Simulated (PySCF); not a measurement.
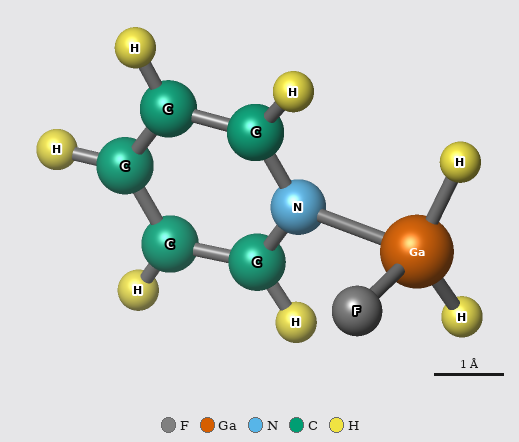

Fig. 1: The structure (ball-and-stick view, seen at a tilt). Sticks mark near contacts.

**C5H7FGaN: NMR shielding calculation**

C5H7FGaN, SMILES [F][GaH2-][n+]1ccccc1, computed with GIAO revPBE/STO-3G NMR shielding, non-relativistic, gas phase (PySCF 2.14.0).

The run did not end well. The geometry comes from this level: GFN2-xTB. It belongs to a series of runs on one base structure; here: revPBE/STO-3G; damp 0.2.

Input file
```
{"job": {"kind": "nmr", "xc": "revPBE", "basis": "STO-3G", "pop": false, "scf": {"damp": 0.2}}, "charge": 0, "multiplicity": 1}
F      2.604665    -0.696537     1.551719
Ga     2.608198    -0.091698    -0.092040
N      0.531118     0.050797    -0.208520
C     -0.180281    -1.022212    -0.523191
C     -1.555737    -1.060042    -0.380090
C     -2.200760     0.063550     0.116024
C     -1.446374     1.177973     0.452711
C     -0.075468     1.125198     0.275537
H      2.954466    -1.186393    -1.117320
H      3.077571     1.371478    -0.175210
H      0.391747    -1.865408    -0.895946
H     -2.107709    -1.947977    -0.644709
H     -3.272777     0.068538     0.244028
H     -1.911183     2.066347     0.849973
H      0.578111     1.954377     0.525122
```

The first line tells a small driver script what to run in PySCF; the rest is the geometry in Å.

Launched with:
```bash
OMP_NUM_THREADS=1 python <driver script> task.json out
```

Log
```
damping 0.20 in the first 6 cycles
final grid: 129536 points
cycle   1  E = -2246.5649199763  dE = -7.183e-01  |g| = 6.436e-01  |ddm| = 5.342e+00
cycle   2  E = -2193.8986583092  dE =  5.267e+01  |g| = 6.945e+00  |ddm| = 9.532e+00
cycle   3  E = -2216.8784500340  dE = -2.298e+01  |g| = 4.381e+00  |ddm| = 1.361e+01
cycle   4  E = -2092.5403731587  dE =  1.243e+02  |g| = 6.726e+00  |ddm| = 2.600e+01
cycle   5  E = -2196.3031289265  dE = -1.038e+02  |g| = 3.873e+00  |ddm| = 2.746e+01
cycle   6  E = -2086.6688802749  dE =  1.096e+02  |g| = 8.433e+00  |ddm| = 2.709e+01
cycle   7  E = -2191.5937118906  dE = -1.049e+02  |g| = 2.831e+00  |ddm| = 2.710e+01
cycle   8  E = -2121.8357450718  dE =  6.976e+01  |g| = 6.768e+00  |ddm| = 2.767e+01
cycle   9  E = -2178.0489528510  dE = -5.621e+01  |g| = 5.191e+00  |ddm| = 6.690e+00
cycle  10  E = -2139.4666766974  dE =  3.858e+01  |g| = 9.074e+00  |ddm| = 8.914e+00
[... 60 cycles left out ...]
cycle  71  E = -2142.4015852210  dE =  4.787e+01  |g| = 8.575e+00  |ddm| = 2.652e+01
cycle  72  E = -2172.5368587405  dE = -3.014e+01  |g| = 5.298e+00  |ddm| = 9.191e+00
cycle  73  E = -2142.2782970178  dE =  3.026e+01  |g| = 8.576e+00  |ddm| = 9.152e+00
cycle  74  E = -2142.3345129990  dE = -5.622e-02  |g| = 8.783e+00  |ddm| = 3.692e-01
cycle  75  E = -2141.9745834394  dE =  3.599e-01  |g| = 8.494e+00  |ddm| = 3.113e-01
cycle  76  E = -2144.1327110690  dE = -2.158e+00  |g| = 9.804e+00  |ddm| = 7.524e-01
cycle  77  E = -2141.7806131098  dE =  2.352e+00  |g| = 8.421e+00  |ddm| = 8.267e-01
cycle  78  E = -2141.8988543801  dE = -1.182e-01  |g| = 8.454e+00  |ddm| = 5.138e-02
cycle  79  E = -2190.2683871152  dE = -4.837e+01  |g| = 3.159e+00  |ddm| = 2.657e+01
cycle  80  E = -2141.6887384041  dE =  4.858e+01  |g| = 8.390e+00  |ddm| = 2.658e+01
SCF not converged, last energy = -2141.6887384041
```

What the run reported

| quantity | value |
| --- | --- |
| outcome | not converged |
| total energy | −2141.688738 hartree |
| HOMO | 10.09 eV |
| LUMO | 11.36 eV |
| dipole moment | 297.70 D |
| hardware | 1 CPU thread, shared host |
| wall time | 70 s |
| peak memory | 0.43 GiB |

Diagnosis

Settings chosen away from the usual ones: revPBE/STO-3G; damp 0.2. The run did not converge. At least one of its steps failed, so the values that rest on that step are not results. Spin–orbit coupling is left out, which matters for the heavy atoms.

Hardware: one thread of Arm Neoverse N1. The machine was shared with other jobs.
